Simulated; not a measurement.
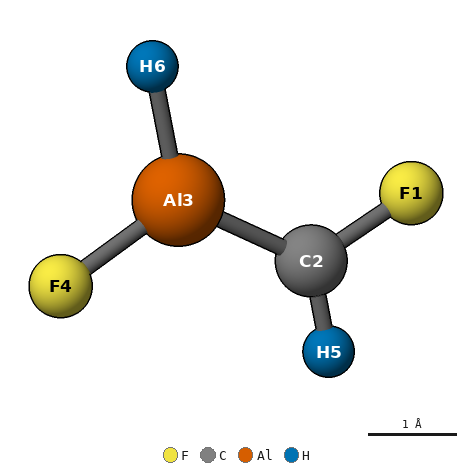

The view is orthographic, and the bar gives the scale. Charge −1, singlet. Computed geometry: PBE0-D4/def2-TZVPD optimisation. No frequency run is at hand to confirm it as a minimum.

Reconstruct the coordinates (Å) as seen: x to the right, y up, z towards the viewer, origin at the mean of the atomic positions.

```xyz
6
CH2AlF2
F    1.95   0.38  -0.75
C    0.81  -0.39  -0.42
Al  -0.71   0.30   0.36
F   -2.05  -0.68   0.73
H    1.00  -1.43  -0.71
H   -1.00   1.82   0.79
```

Time and hardware: the PBE0-D4/def2-TZVPD run behind this (6 atoms in its input) took 23 s (wall time) on 2 threads of Arm Neoverse V1. The host was shared, so the time is rough. The program was a development build.
